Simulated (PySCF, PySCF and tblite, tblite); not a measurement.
**C₅H₁₀O₂S: a path driven as ring inversion, and NMR exchange**

Aim: the barrier and rate of ring inversion in C₅H₁₀O₂S (`O=S1(=O)CCCCC1`), and what it does to NMR lines.

Computed with tblite 0.8.0 (tight binding) and PySCF 2.14.0 (DFT, with response routines of our own); each step states its level. Atoms count from 0 throughout.

## 1. The starting structure

18 atoms, charge 0, multiplicity 1; geometry from: force field or distance geometry start.

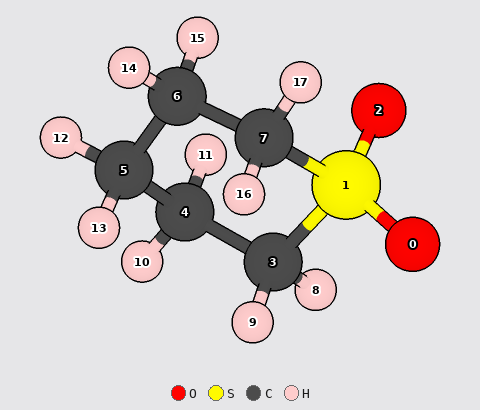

The starting geometry (oxygen red, sulfur yellow, carbon dark grey, hydrogen pink), atoms numbered.

## 2. GFN2-xTB relaxation, start minimum

The job: settings as JSON, then the geometry in Å.

```
{"job": {"xc": "GFN2-xTB", "basis": "xTB", "kind": "relax"}, "charge": 0, "multiplicity": 1}
O      1.024300     2.637800     0.707000
S      0.601900     1.557600    -0.169400
O      0.691300     1.680900    -1.598300
C      1.518400     0.109000     0.310400
C      0.916700    -1.164600    -0.267100
C     -0.542300    -1.373600     0.142700
C     -1.454000    -0.236200    -0.317900
C     -1.053900     1.110300     0.280000
H      2.554700     0.236400    -0.020800
H      1.514300     0.059500     1.417400
H      1.508300    -2.027900     0.046400
H      0.973900    -1.130200    -1.367300
H     -0.902300    -2.314500    -0.272800
H     -0.591900    -1.477800     1.233000
H     -2.487800    -0.461900    -0.016700
H     -1.445400    -0.183700    -1.397200
H     -1.117900     1.090600     1.372100
H     -1.717000     1.894600    -0.093300
```

The run is started by

```console
$ OMP_NUM_THREADS=1 python ens_run.py task.json out
```

The driver reads the study from task.json and runs its stages one after another.

Standard output:

```text
step      E/eV     max force
  0    -739.52897    1.444
  1    -739.58442    0.764
  2    -739.60368    0.445
  3    -739.61418    0.233
  4    -739.61965    0.176
  5    -739.62295    0.140
  6    -739.62526    0.155
  7    -739.62800    0.170
  8    -739.63055    0.144
  9    -739.63268    0.135
 10    -739.63433    0.125
 11    -739.63594    0.132
 12    -739.63790    0.115
 13    -739.64014    0.118
 14    -739.64212    0.113
 15    -739.64364    0.095
 16    -739.64501    0.078
 17    -739.64637    0.077
 18    -739.64745    0.063
 19    -739.64810    0.042
 20    -739.64846    0.045
 21    -739.64872    0.035
 22    -739.64891    0.027
 23    -739.64903    0.018
 24    -739.64911    0.019
 25    -739.64919    0.023
 26    -739.64928    0.027
 27    -739.64937    0.026
 28    -739.64944    0.021
 29    -739.64953    0.032
 30    -739.64965    0.037
 31    -739.64977    0.030
 32    -739.64990    0.026
 33    -739.65004    0.026
 34    -739.65018    0.032
 35    -739.65030    0.032
 36    -739.65037    0.030
 37    -739.65042    0.022
 38    -739.65047    0.018
 39    -739.65051    0.024
 40    -739.65055    0.024
 41    -739.65058    0.020
 42    -739.65063    0.018
 43    -739.65068    0.022
 44    -739.65073    0.024
 45    -739.65076    0.021
 46    -739.65080    0.013
 47    -739.65084    0.018
 48    -739.65087    0.014
 49    -739.65088    0.007
 50    -739.65088    0.006
 51    -739.65089    0.005
 52    -739.65089    0.004
 53    -739.65089    0.003
```

Run time: 0.25 s. Hardware: 1 thread of AMD EPYC 9R45, shared host.

The energy fell by 0.122 eV, and the atoms moved 0.08 Å (root mean square).

## 3. Relaxed scan, ring torsion 3 driven

The job: settings as JSON, then the geometry in Å.

```
{"job": {"xc": "GFN2-xTB", "basis": "xTB", "coordinate": [["t", [4, 5, 6, 7], 1.0]], "kind": "drive"}, "charge": 0, "multiplicity": 1}
O      1.037313     2.677520     0.538006
S      0.596135     1.518576    -0.191108
O      0.642122     1.577372    -1.626675
C      1.533556     0.065537     0.368621
C      0.914993    -1.155163    -0.281154
C     -0.534755    -1.359725     0.156026
C     -1.448511    -0.231344    -0.319917
C     -1.093380     1.092222     0.325828
H      2.566512     0.216247     0.066752
H      1.464287     0.054742     1.452828
H      1.501370    -2.043893    -0.033836
H      0.949766    -1.015011    -1.363261
H     -0.896809    -2.303396    -0.256941
H     -0.582494    -1.435955     1.245458
H     -2.488813    -0.484062    -0.099121
H     -1.348388    -0.116788    -1.400973
H     -1.080990     1.048927     1.411382
H     -1.740672     1.900511    -0.003572
```

Standard output:

```text
point  coordinate     E/eV
  0    -53.100     -739.60720
  1    -40.500     -739.49903
  2    -27.600     -739.35835
  3    -14.300     -739.21904
  4      0.600     -739.33959
  5     13.500     -739.47185
  6     26.500     -739.51692
  7     39.200     -739.53865
  8     51.700     -739.50798
  9     64.700     -739.44015
```

Run time: 2.1 s. Hardware: 1 thread of AMD EPYC 9R45, shared host.

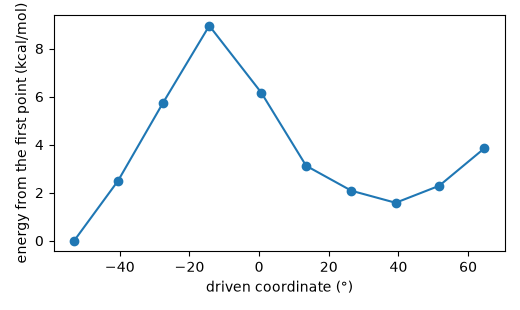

Energy along the scan.

## 4. Relaxed scan, ring torsion 1 driven

The job: settings as JSON, then the geometry in Å.

```
{"job": {"xc": "GFN2-xTB", "basis": "xTB", "coordinate": [["t", [1, 3, 4, 5], 1.0]], "kind": "drive"}, "charge": 0, "multiplicity": 1}
O      0.528364     2.337101     1.282777
S      0.636524     1.550291     0.083600
O      1.314132     2.138984    -1.040279
C      1.450056    -0.035601     0.483975
C      0.857951    -1.063555    -0.455214
C     -0.587288    -1.406590    -0.078240
C     -1.383289    -0.181677     0.384723
C     -1.041936     1.045703    -0.431434
H      2.510143     0.123080     0.308420
H      1.273264    -0.252790     1.532390
H      1.459795    -1.975150    -0.455130
H      0.898214    -0.645750    -1.463398
H     -1.077617    -1.856622    -0.943590
H     -0.590838    -2.149404     0.721695
H     -1.155697     0.047082     1.427999
H     -2.452056    -0.398731     0.323613
H     -1.688053     1.888074    -0.202016
H     -1.028109     0.865277    -1.501330
```

Standard output:

```text
point  coordinate     E/eV
  0    -59.400     -739.49509
  1    -46.100     -739.40237
  2    -32.500     -739.30426
  3    -18.200     -739.42393
  4     -5.100     -739.40393
  5      8.500     -739.36988
  6     22.100     -739.35207
  7     35.600     -739.34764
  8     49.200     -739.34704
  9     62.700     -739.65041
```

It took 1.9 s on 1 thread of AMD EPYC 9R45, shared host.

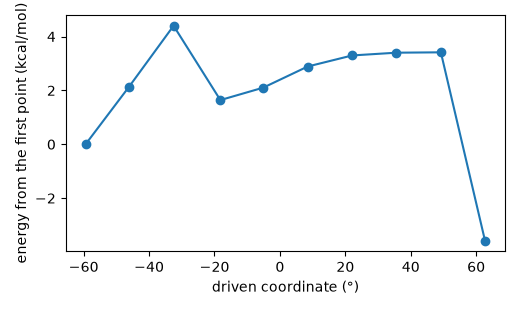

Energy along the scan.

## 5. Nudged elastic band, leg 1

The job: settings as JSON, then the geometry in Å.

```
{"job": {"xc": "GFN2-xTB", "basis": "xTB", "kind": "neb"}, "charge": 0, "multiplicity": 1}
O      1.037313     2.677520     0.538006
S      0.596135     1.518576    -0.191108
O      0.642122     1.577372    -1.626675
C      1.533556     0.065537     0.368621
C      0.914993    -1.155163    -0.281154
C     -0.534755    -1.359725     0.156026
C     -1.448511    -0.231344    -0.319917
C     -1.093380     1.092222     0.325828
H      2.566512     0.216247     0.066752
H      1.464287     0.054742     1.452828
H      1.501370    -2.043893    -0.033836
H      0.949766    -1.015011    -1.363261
H     -0.896809    -2.303396    -0.256941
H     -0.582494    -1.435955     1.245458
H     -2.488813    -0.484062    -0.099121
H     -1.348388    -0.116788    -1.400973
H     -1.080990     1.048927     1.411382
H     -1.740672     1.900511    -0.003572
```

Standard output:

```text
image   E - E0 / eV
  0       0.0000
  1       0.1123
  2       0.3399
  3       0.4563
  4       0.2988
  5       0.1498
  6       0.1116
```

Run time: 3.6 s. Hardware: 1 thread of AMD EPYC 9R45, shared host; peak memory 0.2 GiB.

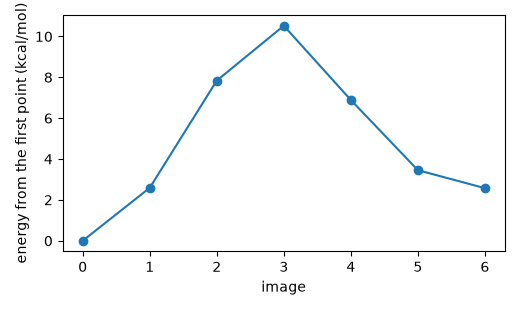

Energy along the band.

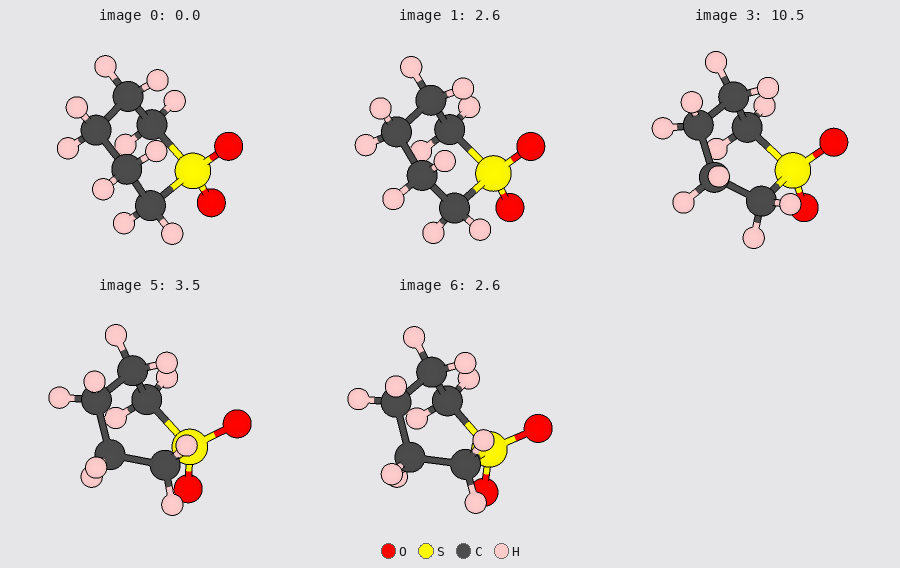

Images along the band, with energies in kcal/mol.

## 6. Saddle search, leg 1

The job: settings as JSON, then the geometry in Å.

```
{"job": {"xc": "GFN2-xTB", "basis": "xTB", "kind": "saddle"}, "charge": 0, "multiplicity": 1}
O      0.967666     2.624827     0.791470
S      0.719326     1.525986    -0.103002
O      1.108370     1.697304    -1.477141
C      1.491376     0.011785     0.516706
C      0.941808    -1.059741    -0.398457
C     -0.484417    -1.440243    -0.012735
C     -1.522777    -0.297747     0.088737
C     -1.070259     1.162905    -0.045159
H      2.567622     0.133766     0.438627
H      1.197081    -0.106025     1.555076
H      1.561681    -1.958892    -0.360453
H      0.975526    -0.669402    -1.417478
H     -0.843521    -2.168344    -0.742195
H     -0.439385    -1.954965     0.949879
H     -2.024477    -0.401112     1.052595
H     -2.286315    -0.467896    -0.671872
H     -1.415761     1.755796     0.797078
H     -1.443543     1.611999    -0.961676
```

Standard output:

```text
step      E/eV     max force
  0    -739.19455   0.0248
  1    -739.20633   0.0674
  2    -739.19944   0.0302
  3    -739.20419   0.0309
  4    -739.20877   0.0309
  5    -739.21485   0.0414
  6    -739.22064   0.0301
  7    -739.22802   0.0730
  8    -739.22375   0.0201
  9    -739.22791   0.0315
 10    -739.23192   0.0353
 11    -739.23581   0.0239
 12    -739.24102   0.0534
 13    -739.23795   0.0178
 14    -739.24088   0.0255
 15    -739.24377   0.0275
 16    -739.24665   0.0206
 17    -739.25064   0.0389
 18    -739.25466   0.0432
 19    -739.25875   0.0442
 20    -739.26292   0.0422
 21    -739.26896   0.0444
 22    -739.27513   0.0788
 23    -739.28169   0.0728
 24    -739.29084   0.1028
 25    -739.30014   0.0958
 26    -739.31064   0.0528
 27    -739.31970   0.1135
 28    -739.31475   0.0191
 29    -739.31998   0.0378
 30    -739.32490   0.0316
 31    -739.33107   0.0319
 32    -739.33713   0.0749
 33    -739.33393   0.0152
 34    -739.33737   0.0260
 35    -739.34030   0.0257
 36    -739.34350   0.0246
 37    -739.34567   0.0670
 38    -739.34480   0.0094
 39    -739.34608   0.0229
 40    -739.34697   0.0263
 41    -739.34756   0.0137
 42    -739.34777   0.0208
 43    -739.34787   0.0073
 44    -739.34790   0.0045
 45    -739.34791   0.0022
lowest wavenumbers (cm-1): -87.4 36.5 260.1 268.9 297.6 338.6
```

Run time: 7.6 s. Hardware: 1 thread of AMD EPYC 9R45, shared host; peak memory 0.2 GiB.

Point group C1; 1 imaginary mode, 87i cm⁻¹, carried by C7, O0, O2, H17. It was not shown to link both ends.

The saddle lies 3.5 kcal/mol below the top of the band, so the search moved to another arrangement of the atoms than the band's.

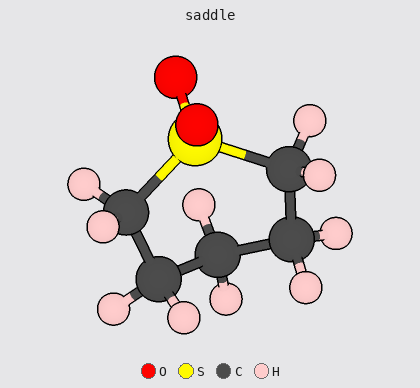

The saddle point.

## 7. Saddle search, leg 1

The job: settings as JSON, then the geometry in Å.

```
{"job": {"xc": "GFN2-xTB", "basis": "xTB", "kind": "saddle"}, "charge": 0, "multiplicity": 1}
O      1.082759     2.726869     0.315564
S      0.671461     1.490217    -0.293732
O      0.819776     1.373563    -1.717642
C      1.475670     0.084909     0.521401
C      0.987028    -1.117789    -0.247556
C     -0.511552    -1.412041    -0.105859
C     -1.528779    -0.247371    -0.038861
C     -1.036381     1.174420     0.214067
H      2.552942     0.207003     0.454139
H      1.161376     0.108971     1.559835
H      1.536798    -2.014591     0.048514
H      1.216493    -0.919764    -1.297484
H     -0.800701    -2.070101    -0.923407
H     -0.628284    -1.991014     0.816540
H     -2.281251    -0.488746     0.712507
H     -2.044883    -0.226431    -1.002564
H     -1.009277     1.417841     1.275063
H     -1.663196     1.904054    -0.290526
```

Standard output:

```text
step      E/eV     max force
  0    -739.21904   0.7989
  1    -739.20533   0.2309
  2    -739.17372   0.2413
  3    -739.14897   0.2395
  4    -739.13568   0.2410
  5    -739.13438   0.2401
  6    -739.14687   0.1371
  7    -739.16147   0.1120
  8    -739.17446   0.1468
  9    -739.18804   0.1038
 10    -739.19825   0.2439
 11    -739.19394   0.0303
 12    -739.20076   0.0438
 13    -739.20730   0.0455
 14    -739.21349   0.0466
 15    -739.21932   0.0444
 16    -739.22697   0.0482
 17    -739.23389   0.0869
 18    -739.24063   0.0891
 19    -739.24712   0.0969
 20    -739.25359   0.0847
 21    -739.26229   0.0925
 22    -739.27073   0.1641
 23    -739.26604   0.0245
 24    -739.27108   0.0509
 25    -739.26805   0.0227
 26    -739.27092   0.0211
 27    -739.27502   0.0360
 28    -739.27925   0.0381
 29    -739.28356   0.0340
 30    -739.28967   0.0445
 31    -739.29602   0.0330
 32    -739.30462   0.0899
 33    -739.29957   0.0202
 34    -739.30450   0.0340
 35    -739.30938   0.0330
 36    -739.31596   0.0279
 37    -739.32417   0.0802
 38    -739.31951   0.0181
 39    -739.32418   0.0297
 40    -739.32852   0.0288
 41    -739.33390   0.0269
 42    -739.33929   0.0725
 43    -739.33647   0.0132
 44    -739.33953   0.0243
 45    -739.34207   0.0257
 46    -739.34413   0.0144
 47    -739.34595   0.0411
 48    -739.34505   0.0066
 49    -739.34606   0.0145
 50    -739.34681   0.0168
 51    -739.34735   0.0094
 52    -739.34769   0.0281
 53    -739.34756   0.0033
lowest wavenumbers (cm-1): -94.0 52.5 257.1 270.0 299.4 333.8
```

Wall time 8.7 s (1 thread of AMD EPYC 9R45, shared host); peak memory 0.2 GiB.

Point group C1; 1 imaginary mode, 94i cm⁻¹, carried by C7, O0, H17, H16. It was not shown to link both ends.

The saddle lies 3.5 kcal/mol below the top of the band, so the search moved to another arrangement of the atoms than the band's.

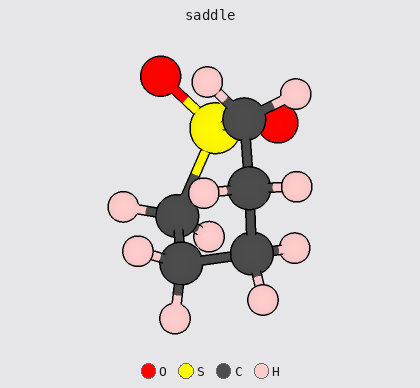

The saddle point.

## 8. Nudged elastic band, leg 2

The job: settings as JSON, then the geometry in Å.

```
{"job": {"xc": "GFN2-xTB", "basis": "xTB", "kind": "neb"}, "charge": 0, "multiplicity": 1}
O      0.528518     2.334431     1.281920
S      0.639474     1.547727     0.082904
O      1.320134     2.136128    -1.039268
C      1.451161    -0.038684     0.485338
C      0.857779    -1.067606    -0.451962
C     -0.587968    -1.407634    -0.074270
C     -1.382173    -0.180148     0.384890
C     -1.038280     1.044068    -0.434984
H      2.511465     0.118469     0.309757
H      1.274177    -0.253999     1.534067
H      1.458140    -1.980185    -0.450268
H      0.898976    -0.651614    -1.460842
H     -1.078604    -1.859409    -0.938541
H     -0.592858    -2.148093     0.727881
H     -1.154110     0.051480     1.427461
H     -2.451256    -0.395803     0.324278
H     -1.683920     1.887907    -0.209644
H     -1.023342     0.860092    -1.504284
```

Standard output:

```text
image   E - E0 / eV
  0       0.0000
  1       0.0068
  2       0.0364
  3       0.0911
  4       0.1431
  5       0.1396
  6       0.0747
```

Run time: 3.8 s. Hardware: 1 thread of AMD EPYC 9R45, shared host; peak memory 0.2 GiB.

The run did not converge, so its numbers are no properties of the molecule.

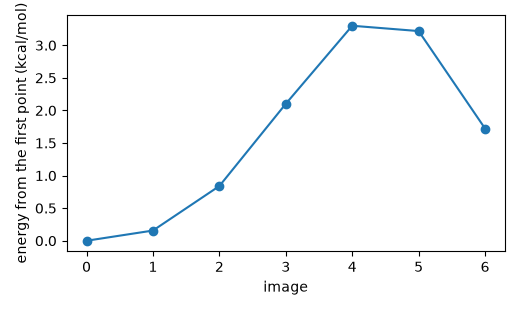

Energy along the band.

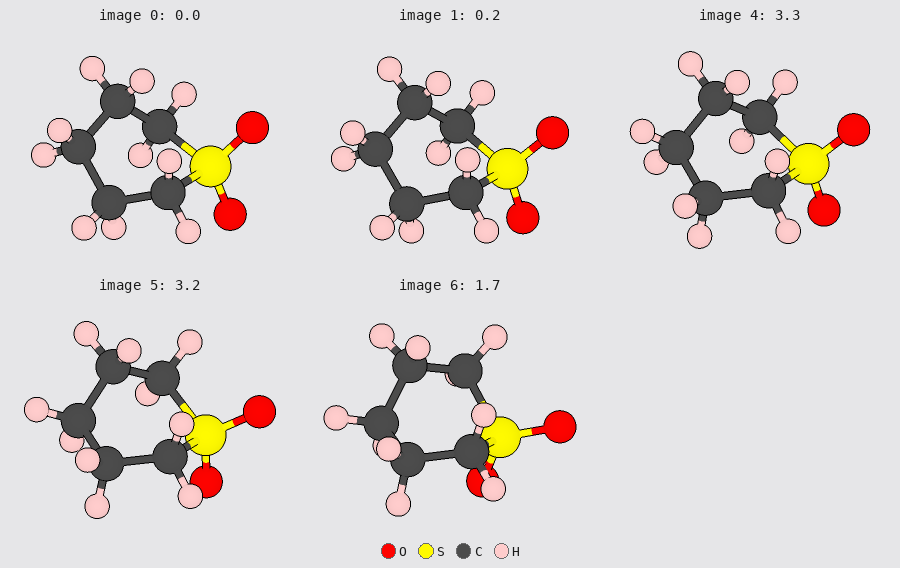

Images along the band, with energies in kcal/mol.

[end of part 1 of 3]
